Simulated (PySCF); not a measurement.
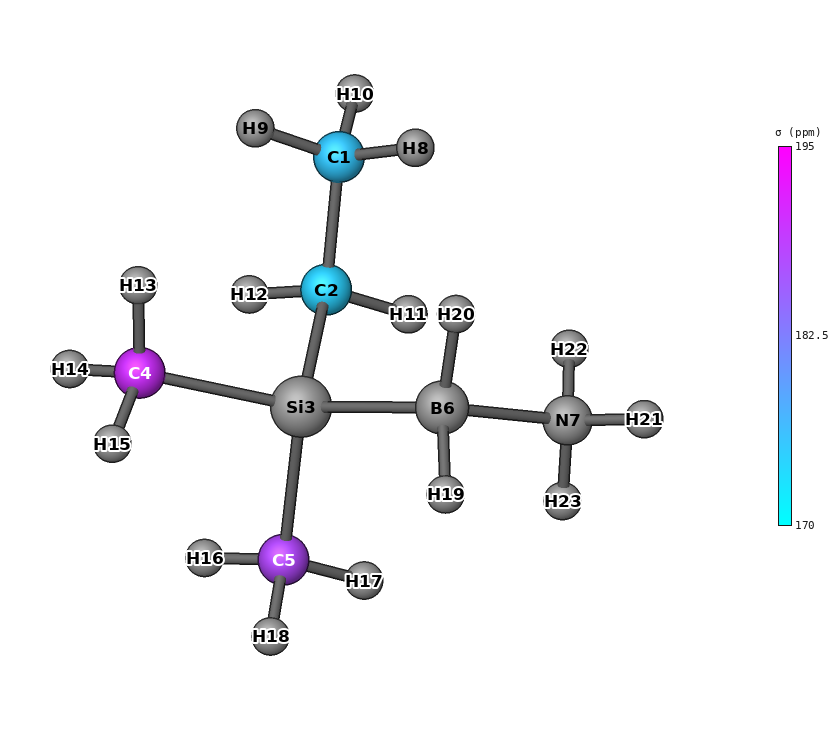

Atoms are coloured by their isotropic NMR shieldings (C only, the others grey). The computed structure is the end point of a GFN2-xTB optimisation. No frequency run is at hand to confirm it as a minimum. Properties computed with GIAO PBE0/pcSseg-1 NMR shielding, non-relativistic, gas phase (PySCF 2.14.0).

Which C atom is the most shielded (lowest chemical shift)?

C4 (190.3 ppm).

Which C atom is the least shielded (highest chemical shift)?

C2 (174.4 ppm).

How wide is the range of C shifts?

15.9 ppm.

Give the isotropic NMR shieldings of the C atoms atom by atom.

```json
{"atom": "C1", "σ (ppm)": "175.3"}
{"atom": "C2", "σ (ppm)": "174.4"}
{"atom": "C4", "σ (ppm)": "190.3"}
{"atom": "C5", "σ (ppm)": "187.7"}
```

The geometry is semi-empirical. Around B, Si such bond lengths and angles can be off by a tenth of an ångström or more and by several degrees, and values that hang on the shape move with them.

Timing: the PBE0/pcSseg-1 NMR shielding run behind this (23 atoms in its input) took 86 s of wall time on one thread of Arm Neoverse N1, with a peak memory of 0.93 GiB. The host was shared, so the time is rough.
